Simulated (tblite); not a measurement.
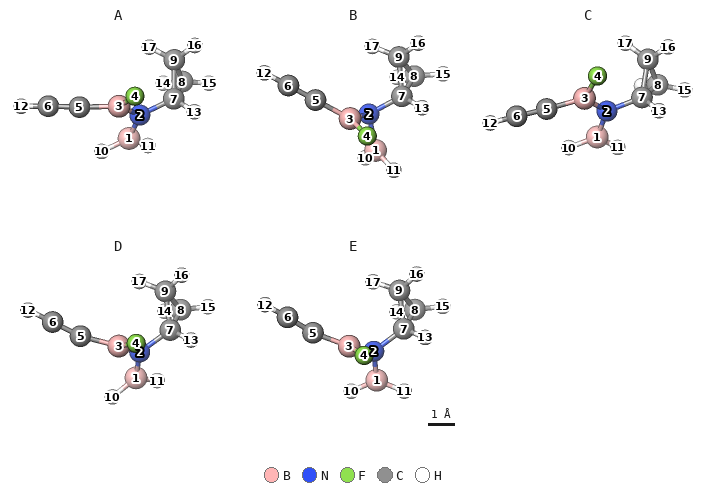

5 geometries from one relaxation of C5H8B2FN, in shuffled order. A ball-and-stick model, seen at a tilt.

The calculation used tblite 0.8.0, GFN2-xTB geometry optimisation, gas phase. 

**Put them in the order of the run, from the start to the converged end.**

B, E, D, A, C. They are steps 0, 17, 41, 71, 146, at +51.2 kcal/mol, +21.5 kcal/mol, +6.88 kcal/mol, +2.16 kcal/mol relative to the last. The energy falls by 51.2 kcal/mol in 146 geometry steps. F4 moves most after the best rigid fit: 2.33 Å. Largest moves by element: F 2.33 Å, H 1.97 Å, C 1.21 Å, B 0.78 Å, N 0.39 Å. Among the contacts that change: B1–N2 1.535 → 1.409 Å, B3–F4 1.454 → 1.334 Å, N2–B3 1.533 → 1.428 Å, C8–H15 1.120 → 1.079 Å. Bond angles that change, for instance: B1–N2–B3 107.4° → 123.5°, B1–N2–C7 109.6° → 119.8°, H16–C9–H17 122.4° → 113.8°.

Cost: the GFN2-xTB geometry optimisation behind this (17 atoms in its input) took 1.6 s of wall time on one thread of Arm Neoverse N1, with a peak memory of 0.18 GiB. The host was shared with other jobs, which can slow a run.
